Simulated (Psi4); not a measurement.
# H3P3 (cyclo-(PH)3): levels of theory compared

We compute a comparison of 6 runs (B97-D3(BJ)/pcseg-0, B3LYP/6-31G*, BLYP/def2-SVP, OMP2/6-311G) of H3P3 (cyclo-(PH)3). 

Program for the calculation: Psi4 1.11.

**1. Starting point**

H3P3 has 6 atoms, charge 0, and is taken as a singlet. Geometry: a GFN2-xTB (4 decimals) relaxation, a rough one for these elements and not checked as a minimum.

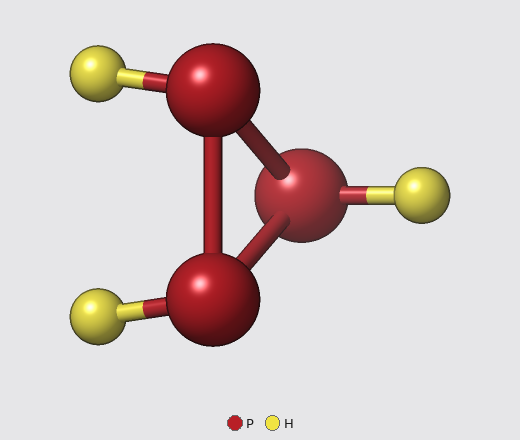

Viewed from a chosen angle; phosphorus red, hydrogen yellow.

**2. The energy at B97-D3(BJ)/pcseg-0 (Cholesky decomposition) (run 1)**

Contents of h3p3.sdf:

```

     RDKit          3D

  6  6  0  0  0  0  0  0  0  0999 V2000
    1.0798   -0.4363    0.5585 P   0  0  0  0  0  5  0  0  0  0  0  0
   -0.1559    1.2816   -0.0392 P   0  0  0  0  0  5  0  0  0  0  0  0
   -0.4382   -0.6540   -0.9740 P   0  0  0  0  0  0  0  0  0  0  0  0
    0.2518   -0.9037    1.5873 H   0  0  0  0  0  0  0  0  0  0  0  0
   -1.1856    1.0944    0.8921 H   0  0  0  0  0  0  0  0  0  0  0  0
    0.4481   -0.3820   -2.0246 H   0  0  0  0  0  0  0  0  0  0  0  0
  2  1  3  0
  3  2  1  0
  3  1  1  0
  4  1  1  0
  5  2  1  0
  6  3  1  0
M  END
$$$$
```

Contents of h3p3.py:

```python
import psi4
from rdkit import Chem

psi4.set_memory(1600000000)
psi4.set_num_threads(1)
psi4.set_output_file('output.dat', False)

rd = Chem.SDMolSupplier('h3p3.sdf', removeHs=False, sanitize=False)[0]
xyz = rd.GetConformer().GetPositions()
atoms = '\n'.join(f'{a.GetSymbol()} {x:.4f} {y:.4f} {z:.4f}' for a, (x, y, z) in zip(rd.GetAtoms(), xyz))
mol = psi4.geometry('0 1\n' + atoms + '\nsymmetry c1')

options = {'scf_type': 'cd'}
psi4.set_options(options)

e_tot, wfn = psi4.energy("b97-d3bj/pcseg-0", molecule=mol, return_wfn=True)
print(f'total energy {e_tot:.8f} hartree = {e_tot * 27.211386:.5f} eV')
```

Launch:

```bash
$ python h3p3.py
```

output.dat:

```text
Psi4 1.11 release

   => Loading Basis Set <=

    Name: PCSEG-0
    Role: ORBITAL
    Keyword: BASIS

   => B97-D3BJ: Empirical Dispersion <=

        s6 =       1.000000
        s8 =       2.260900
        a1 =       0.554500
        a2 =       3.229700

         ---------------------------------------------------------
                                   SCF
                              RKS Reference
                        1 Threads,   1525 MiB Core
         ---------------------------------------------------------

  ==> Geometry <==

    Molecular point group: c1
    Full point group: C1

    Geometry (in Angstrom), charge = 0, multiplicity = 1:

[... 82 lines left out ...]
    Weights Tolerance      =       1.00E-15
[... 38 lines left out ...]
   @RKS iter SAD: -1024.64765885146403   -1.02465e+03   0.00000e+00
[... 1 line left out ...]
   @RKS iter   2: -1024.55413617872773   -2.40811e-02   4.47396e-03 DIIS/ADIIS
[... 1 line left out ...]
   @RKS iter   4: -1024.57663405984044   -1.47993e-03   1.23989e-04 DIIS/ADIIS
[... 1 line left out ...]
   @RKS iter   6: -1024.57666275149541   -5.56469e-06   1.92994e-05 DIIS
[... 1 line left out ...]
   @RKS iter   8: -1024.57666353875607   -8.46808e-09   1.66163e-07 DIIS
[... 28 lines left out ...]
    Final Occupation by Irrep:
[... 5 lines left out ...]
  @RKS Final Energy: -1024.57666353875607

   => Energetics <=

    Nuclear Repulsion Energy =            199.1697243062183418
    One-Electron Energy =               -1812.0726698355772442
    Two-Electron Energy =                 659.1779526946929764
    DFT Exchange-Correlation Energy =     -70.8332995878334941
    Empirical Dispersion Energy =          -0.0183711162565089
    VV10 Nonlocal Energy =                  0.0000000000000000
    Total Energy =                      -1024.5766635387560655

Computation Completed

Properties will be evaluated at   0.000000,   0.000000,   0.000000 [a0]

Properties computed using the SCF density matrix

 Multipole Moments:

 ------------------------------------------------------------------------------------
     Multipole            Electronic (a.u.)      Nuclear  (a.u.)        Total (a.u.)
 ------------------------------------------------------------------------------------

 L = 1.  Multiply by 2.5417464519 to convert [e a0] to [Debye]
 Dipole X            :          0.5918249           -0.9101253           -0.3183004
 Dipole Y            :          0.2299198           -0.3584661           -0.1285463
 Dipole Z            :         -0.5634356            0.8521299            0.2886942
 Magnitude           :                                                    0.4485350

 ------------------------------------------------------------------------------------

	total time  =          4 seconds =       0.07 minutes
```

The script printed:

```text
total energy -1024.57666354 hartree = -27880.15108 eV
```

Wall time 7.2 s (1 thread of Intel Xeon Platinum 8259CL at 2.50GHz (Skylake/Cascade Lake), shared host); peak memory 0.37 GiB.

**3. The energy at B97-D3(BJ)/pcseg-0 (DKH3, Cholesky decomposition) (run 2)**

Contents of input.json:

```json
{
  "schema_name": "qcschema_input",
  "schema_version": 1,
  "molecule": {
    "schema_name": "qcschema_molecule",
    "schema_version": 2,
    "symbols": ["P", "P", "P", "H", "H", "H"],
    "geometry": [2.04056406, -0.82441192, 1.05531755, -0.29468389, 2.42179741, -0.07403947, -0.8280213, -1.23591868, -1.84064994, 0.47581414, -1.70766991, 2.99946779, -2.24036481, 2.06809737, 1.68591916, 0.84671069, -0.72191317, -3.826034],
    "molecular_charge": 0,
    "molecular_multiplicity": 1,
    "fix_symmetry": "c1"
  },
  "driver": "energy",
  "model": {
    "method": "b97-d3bj",
    "basis": "pcseg-0"
  },
  "keywords": {
    "scf_type": "cd",
    "relativistic": "dkh",
    "dkh_order": 3
  }
}
```

Launch:

```bash
$ psi4 --qcschema input.json -n 1 --memory 1600MB
```

stdout, shortened:

```text
[...]
   @RKS iter   1: -1026.73265848678420    9.53089e-02   7.14153e-03 ADIIS/DIIS
[...]
   @RKS iter   7: -1026.78341840429539   -9.40750e-07   1.96512e-06 DIIS
[...]
  @RKS Final Energy: -1026.78341841360657
[...]
 Multipole Moments:
 ------------------------------------------------------------------------------------
     Multipole            Electronic (a.u.)      Nuclear  (a.u.)        Total (a.u.)
 ------------------------------------------------------------------------------------
 L = 1.  Multiply by 2.5417464519 to convert [e a0] to [Debye]
 Dipole X            :          0.6030111           -0.9101346           -0.3071236
 Dipole Y            :          0.2344103           -0.3584380           -0.1240276
 Dipole Z            :         -0.5735053            0.8521392            0.2786340
 Magnitude           :                                                    0.4328333
[...]
```

The result, in JSON:

```text
{
 "driver": "energy",
 "model": {
  "method": "b97-d3bj",
  "basis": "pcseg-0"
 },
 "success": true,
 "return_result": -1026.7834184136066,
 "properties": {
  "calcinfo_nbasis": 45,
  "calcinfo_nmo": 45,
  "calcinfo_nalpha": 24,
  "calcinfo_nbeta": 24,
  "calcinfo_natom": 6,
  "nuclear_repulsion_energy": 199.17174172048288,
  "return_energy": -1026.7834184136066,
  "scf_one_electron_energy": -1814.7798580175288,
  "scf_two_electron_energy": 659.7270236944573,
  "scf_xc_energy": -70.88395462432968,
  "scf_dispersion_correction_energy": -0.01837118668838905,
  "scf_dipole_moment": [-0.3071235745978963, -0.12402761730250977, 0.27863396771499815],
  "scf_total_energy": -1026.7834184136066,
  "scf_iterations": 8
 }
}
```

Run time: 6.6 s. Hardware: 1 thread of Intel Xeon Platinum 8259CL at 2.50GHz (Skylake/Cascade Lake), shared host; peak memory 0.34 GiB.

Runs 3 to 5 aren't shown in full; the table further down has their settings and results.

**4. The charge distribution at OMP2/6-311G (density fitting, density fitting for correlation) (run 6)**

Contents of input.in:

```
memory 1600 MB

molecule m {
  0 1
  P
  P 1 2.198902
  P 2 2.167964 1 59.52778
  H 1 1.400902 3 94.11408 2 96.12243
  H 2 1.400894 3 94.11211 1 -96.11779
  H 3 1.401139 2 93.88051 5 171.59567
}

set {
  reference rhf
  scf_type  df
  mp2_type  df
  diis      false
  maxiter   80
}

e, wfn = energy("omp2/6-311G", return_wfn=True)
oeprop(wfn, "NO_OCCUPATIONS", "LOWDIN_CHARGES", "MAYER_INDICES")
```

Launch:

```bash
$ psi4 input.in input.out -n 1
```

input.out, shortened:

```text
[...]
   @DF-RHF iter   3: -1023.80571969395692   -1.82711e-03   2.81149e-04 ADIIS
[...]
   @DF-RHF iter   7: -1023.80589789998749   -5.67039e-06   1.01328e-05
[...]
  @DF-RHF Final Energy: -1023.80589927908534
[...]
	Warning: cc_lambda option is changed to TRUE
[... 32 lines left out ...]
	DF-MP2 Total Energy (a.u.)         : -1024.34403810133222
[...]
	DF-OMP2 Total Energy (a.u.)        : -1024.34870677197978
[...]
```

Wall time 8.4 s (1 thread of Intel Xeon Platinum 8259CL at 2.50GHz (Skylake/Cascade Lake), shared host); peak memory 0.26 GiB.

Atomic charges (e):

| atom | Löwdin |
| --- | --- |
| P1 | +0.084 |
| P2 | +0.084 |
| P3 | +0.080 |
| H4 | -0.085 |
| H5 | -0.085 |
| H6 | -0.079 |

**5. All runs side by side**

| run | level | integrals | integral approximation | SCF convergence threshold | energy (Eh) | dipole moment (D) | HOMO energy (eV) | LUMO energy (eV) | wall time |
| --- | --- | --- | --- | --- | --- | --- | --- | --- | --- |
| 1 | B97-D3(BJ)/pcseg-0 (Cholesky decomposition) | cd | Cholesky | – | -1024.576664 | 1.14 | -6.61 | -1.68 | 7.2 s |
| 2 | B97-D3(BJ)/pcseg-0 (DKH3, Cholesky decomposition) | cd | Cholesky | – | -1026.783418 | 1.10 | -6.61 | -1.63 | 6.6 s |
| 3 | B3LYP/6-31G* (spherical functions) | pk | none | 1e-09 | -1025.844803 | 0.76 | -7.20 | -0.73 | 12 s |
| 4 | B3LYP/6-31G* (Cartesian functions) | pk | none | 1e-09 | -1025.852300 | 0.76 | -7.20 | -0.73 | 14 s |
| 5 | BLYP/def2-SVP | pk | none | 1e-09 | -1025.518677 | 0.64 | -6.13 | -1.10 | 15 s |
| 6 | OMP2/6-311G (density fitting, density fitting for correlation) | df | program's default | – | -1024.348707 | – | -9.98 | 2.12 | 8.4 s |

**6. What came out**

| quantity | value |
| --- | --- |
| run 6: total energy | -1024.34871 Eh |
| run 6: HOMO energy (Hartree–Fock orbitals) | -9.98 eV |
| run 6: LUMO energy (Hartree–Fock orbitals) | 2.12 eV |
| run 6: HOMO–LUMO gap (Hartree–Fock orbitals) | 12.09 eV |
| run 6: correlation energy | -542.8 mEh |

What this shows: Among the runs that give it from their own density at one geometry, the dipole moment runs from 0.64 D (BLYP/def2-SVP) to 1.14 D (B97-D3(BJ)/pcseg-0). Basis or surroundings differ between these two runs. Among the runs that give it from their own density at one geometry, the HOMO–LUMO gap runs from 4.93 eV (B97-D3(BJ)/pcseg-0) to 6.46 eV (B3LYP/6-31G*). Totals of different functionals can't be ranked against each other. All runs together took 63 s, the longest 15 s.
